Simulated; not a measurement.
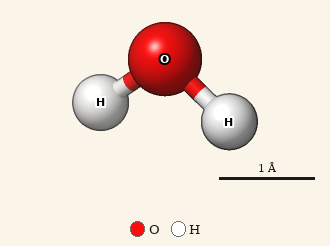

The input geometry (ball-and-stick view, seen at a tilt). Bond lengths as drawn: H–O 0.96 Å.

## H₂O (charge +1): energy and gradient calculation

H₂O, charge +1, multiplicity 2, computed with NEVPT2/cc-pVDZ-DK, ROHF, sfX2C.

The geometry is that of the parent species in another charge or spin state. The geometry comes from this level: PBE0-D4/def2-TZVP.

The input:
```yaml
basis:
  gaussian:
    orbitals: cc-pVDZ-DK.json
    fitting: {mean_field: cc-pVTZ-jkfit, correlation: def2-TZVP-rifit.json}
crystal:
  periodic: [false, false, false]
  atoms:
    - {symbol: O, position_ang: [-0.302700, 0.200200, -0.140600]}
    - {symbol: H, position_ang: [0.466500, 0.548400, 0.315300]}
    - {symbol: H, position_ang: [-0.163800, -0.748600, -0.174700]}
total_charge: 1
magnetization:
  spin_polarized: false
  initial_magnetization: 1
correlation:
  method: sc_nevpt2
  active_space: {window: {electrons: 5, orbitals: 5}}
  frozen_orbitals: {H: 0, O: 1}
accuracy: high
output: {forces: true, orbitals: {seedname: orbitals}}
```

Run on 1 thread of Arm Neoverse V2, 24 GiB of memory available, shared host.

Launched with:
```bash
dft run in.yaml --threads 1 --pin off --max-ram 2610MiB --events-out events.jsonl --progress --plain --runs-dir runs
```

Log:
```
Functional definition: HF
  name "HF"
  exchange = exact_x
  correlation = 0
245 factors; integrals over basis functions are off by at most 4.5e-3 eV
mean field evaluation 1: about -2057.4452 eV, gradient 3.2e1 eV
mean field evaluation 2: about -2058.9994 eV, gradient 1.3e1 eV
mean field evaluation 4: about -2059.3440 eV, gradient 1.6e-1 eV
mean field -2059.34408658 eV, -75.6794993084 hartree, gradient 2.2e-8 eV, S^2 0.750000; 0 other end points of the search recorded, 0 dependent functions left out
reference -2059.34408658 eV, -75.6794993084 hartree; 5, 4 occupied and 19, 20 virtual orbitals, 245 factors
state -2060.72940346 eV, -75.7304087646 hartree
state -2060.72940346 eV, -75.7304087646 hartree; corrected -2063.61093528 eV, -75.8363031059 hartree
the calculation of the forces begins
Total energy: -2063.61093528 eV, -75.8363031059 hartree
Relativity: scalar
Atom 0 at    -0.302700     0.200200    -0.140600 Å, force    -2.008657     1.330990    -0.932706 eV/Å
Atom 1 at     0.466500     0.548400     0.315300 Å, force     1.877771     1.133635     1.145581 eV/Å
Atom 2 at    -0.163800    -0.748600    -0.174700 Å, force     0.130886    -2.464625    -0.212876 eV/Å
Dipole moment:     0.349669    -0.231257     0.162417 e Å
```

Key numbers:

```csv
quantity,value
outcome,converged
total energy,−75.836303 hartree
SCF energy,−75.679499 hartree
correlation energy,−0.156804 hartree
basis functions,24
largest force,2.584 eV/Å
⟨S²⟩,0.750
SCF solution under orbital rotations,stable
peak memory,0.084 GiB
```

Cost: the run behind this (3 atoms in its input) needed 0.2 s of wall time on one thread of Arm Neoverse V2. The machine was shared with other jobs. The program was a development build.
